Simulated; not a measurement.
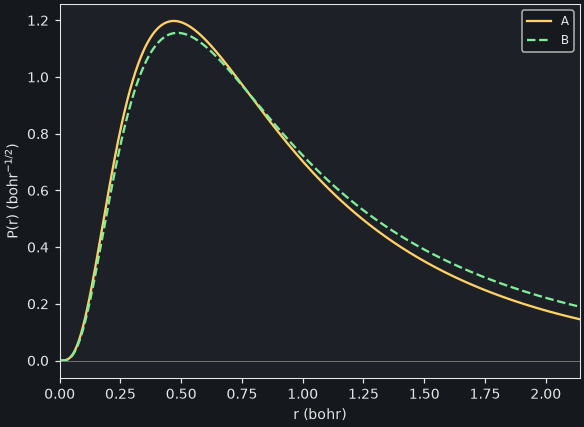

Two nuclei with the same 69 electrons, [Xe] 4f14 6s1 (high spin), were computed: Lu²⁺; Yb⁺. All numbers are computed, not measured: scalar-relativistic Kohn-Sham, LB94 model potential, spin-polarised, spherical densities, finite nucleus (the in-house radial solver).

The plot shows P(r) = r R(r) of the 4f up orbital in both runs (large components where relativistic).

Assign A and B.

Answer. A is Lu²⁺ (⟨r⟩ = 0.707 bohr, eigenvalue −35.8 eV); B is Yb⁺ (⟨r⟩ = 0.764 bohr, eigenvalue −17.4 eV). The larger nuclear charge pulls the orbital in.

Time and hardware: of two timed runs behind this, the shorter needed 27 s of wall time and the longer 37 s, on one thread (processor not recorded).
